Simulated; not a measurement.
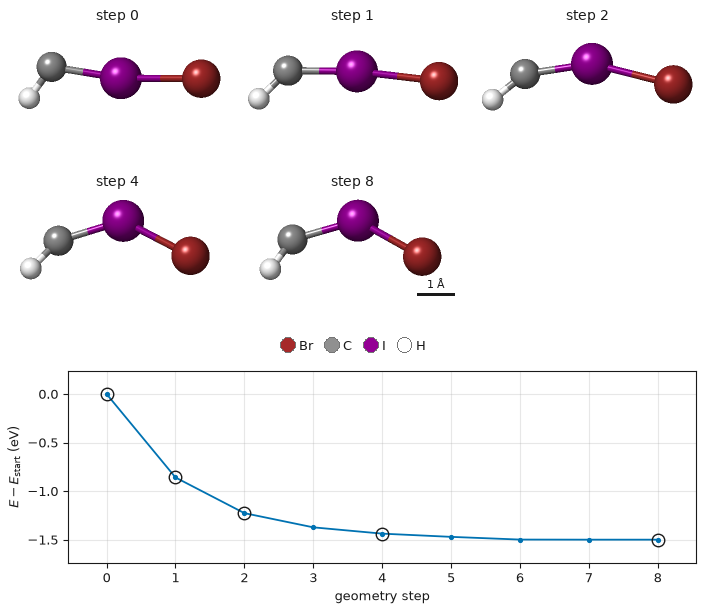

Frames of a relaxation of CHBrI (charge +1), marked on the history of the run. A ball-and-stick model, seen at a tilt.

Computed with an electronic-structure code, RKS PBE-D4/def2-SVP. Set-up: force threshold 0.03 eV/Å; at most 250 steps.

> What happens along the run?

The I atom moves most after the best rigid fit: 0.69 Å. By element the largest moves are I 0.69 Å, Br 0.51 Å, H 0.49 Å, C 0.33 Å. Some distances before and after: C–I 1.973 → 1.913 Å, C–H 1.089 → 1.117 Å, Br–I 2.590 → 2.573 Å. Bond angles that change, for instance: Br–I–C 156.7° → 130.4°, I–C–H 117.4° → 131.3°. Among other motions, groups turn about C–I by about 120°. Over 8 geometry steps the energy falls by 1.498 eV. The largest force component goes from 2.3 to 0.013 eV/Å. Cost: 13 s on 2 threads of Intel Xeon Platinum 8259CL @ 2.50GHz, with other jobs on the host. From step 0 to 1: the I atom moves most (0.20 Å), energy −0.858 eV. From step 1 to 2: the I atom moves most (0.20 Å), energy −0.367 eV. From step 2 to 4: the Br atom moves most (0.39 Å), energy −0.211 eV. From step 4 to 8: the H atom moves most (0.14 Å), energy −0.062 eV.
